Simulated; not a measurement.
```sh
dft run in.yaml --threads 2 --pin off --events-out ev --progress --plain --max-ram 4352MiB
```

```yaml
crystal:
  periodic: [false, false, false]
  atoms:
    - {symbol: C, position_ang: [1.701531, -0.527579, 1.297708]}
    - {symbol: C, position_ang: [0.730891, 0.002198, 0.830157]}
    - {symbol: O, position_ang: [-0.305279, 0.586805, 0.353805]}
    - {symbol: Al, position_ang: [-1.291007, 0.356397, -1.036900]}
    - {symbol: H, position_ang: [2.560021, -0.993297, 1.714580]}
    - {symbol: H, position_ang: [-2.468330, 1.390581, -1.137104]}
    - {symbol: H, position_ang: [-0.927838, -0.815116, -2.022236]}
basis:
  gaussian: {orbitals: def2-TZVPP}
hamiltonian: {xc: pbe0, dispersion: d4}
output: {orbitals: {seedname: orbitals}}
```

What structure does this define?

The molecule is C2H3AlO. SMILES: `C#C[O][AlH2]`. Among its groups: alkyne. This geometry has Cs symmetry. All atoms lie on one plane. Coordination: 2 C linear; 1 O bent; 1 Al trigonal planar.

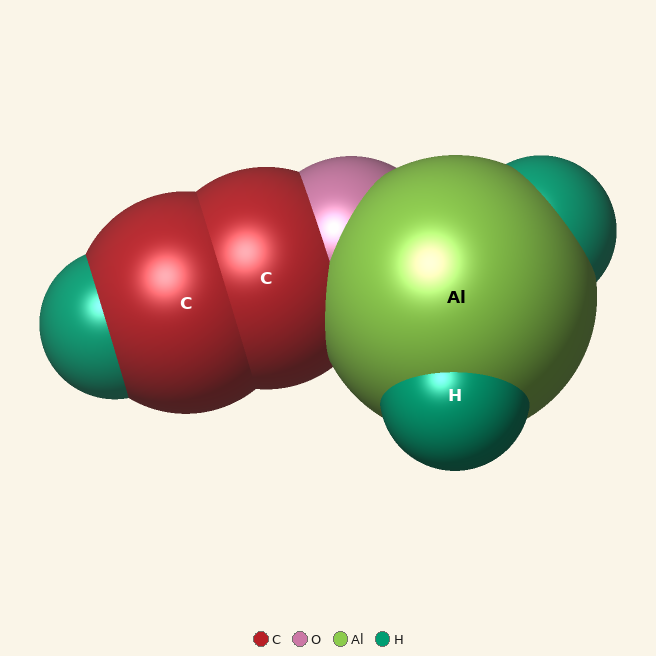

The PBE0-D4/def2-TZVPP run behind this (7 atoms in its input) took 6.5 s of wall time on 2 threads of Arm Neoverse V1. The host was shared, and the program was a development build.
